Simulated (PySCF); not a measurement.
# CHBr3 (charge +1): single-point calculation

The run: single-point calculation of CHBr3 (bromoform), charge +1, multiplicity 2. Method and program: SCS-MP2/def2-SVP, UHF (PySCF 2.14.0).

The geometry is that of the parent species in another charge or spin state. The geometry comes from this level: GFN2-xTB.

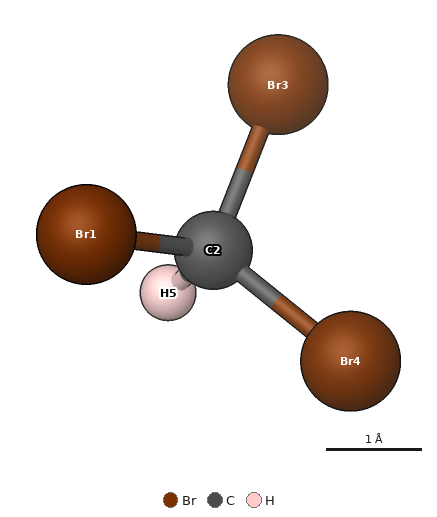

**Figure 1.** The input geometry (ball-and-stick view, seen at a tilt; atoms are numbered from 1 in the order of the input). Bond lengths as drawn: Br–C 1.94 Å and C–H 1.09 Å.

## Summary

| quantity | value |
| --- | --- |
| outcome | converged |
| total energy | −7755.087222 hartree |
| SCF energy | −7754.302116 hartree |
| correlation energy | −0.785106 hartree |
| basis functions | 115 |
| ⟨S²⟩ | 0.765 |
| hardware | 1 thread of Arm Neoverse V1, 112 GiB of memory available, shared host |
| wall time | 12 s |
| peak memory | 0.42 GiB |

## Notes

Further notes kept with the run: dipole of an ion depends on the origin.

## Input file (input.py)
```python
from pyscf import gto, scf, mp

system = gto.M(
    atom=[
    ('Br', (-0.690080, 0.290210, 1.748470)),
    ('C', (0.082880, 0.116210, -0.024530)),
    ('Br', (1.203800, -1.465220, -0.134150)),
    ('Br', (-1.305340, 0.070370, -1.380830)),
    ('H', (0.708740, 0.988430, -0.208960)),
],
    spin=1,
    verbose=3,
    max_memory=1860,
    basis='def2-svp',
    charge=1,
)

mf = scf.UHF(system)
mf.conv_tol = 1e-10
mf.kernel()
if not mf.converged:
    mf = mf.newton().run(mf.mo_coeff, mf.mo_occ)

pt = mp.MP2(mf, frozen=28).run()
e_tot = mf.e_tot + 1.2 * pt.e_corr_os + pt.e_corr_ss / 3
print('E = %.10f Eh' % e_tot)
```

Command:
```bash
OMP_NUM_THREADS=1 python input.py
```

## The program's output
```
WARN: HOMO -0.344527076693629 >= LUMO -0.344527076693629

converged SCF energy = -7754.30211630235  <S^2> = 0.76529307  2S+1 = 2.015235
E(UMP2) = -7755.14933089556  E_corr = -0.847214593216318
E(SCS-UMP2) = -7755.08722231064  E_corr = -0.78510600829828
E = -7755.0872223106 Eh
```
